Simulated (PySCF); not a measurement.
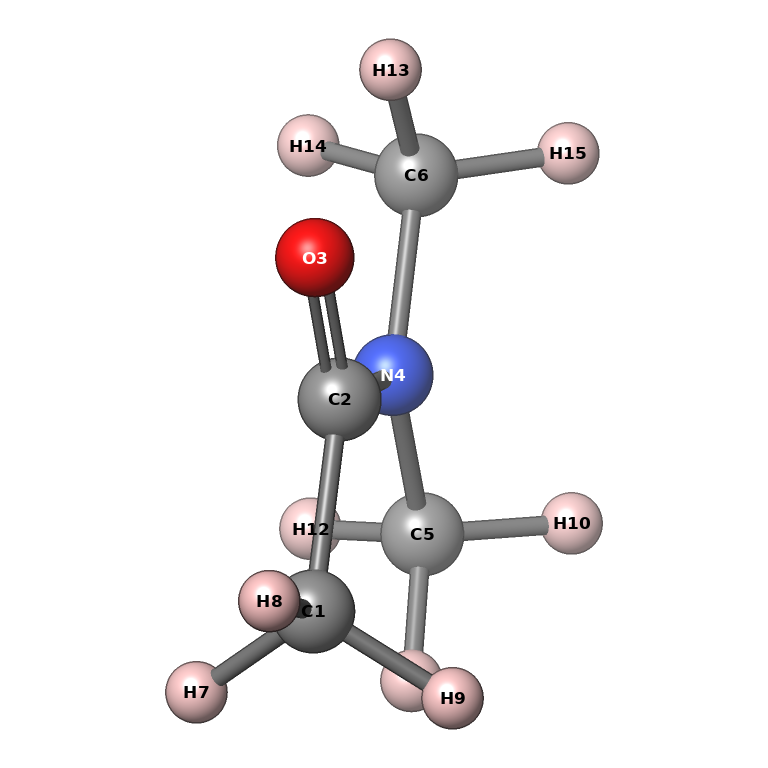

N4 lies behind C2. The molecule seen a little off the C2–N4 bond, C2 in front. Distant atoms are faded towards the background colour. The geometry was computed by an optimisation with PBE0-D3(BJ)/def2-SVP. No frequency run is at hand to confirm it as a minimum.

> What is the torsion angle O3–C2–N4–C5? The sign is positive where the front bond must turn clockwise to cover the back bond.

−179°, antiperiplanar (anti).

The PBE0-D3(BJ)/def2-SVP geometry optimisation behind this (15 atoms in its input) needed 56 s (wall time) on one thread (processor not recorded).
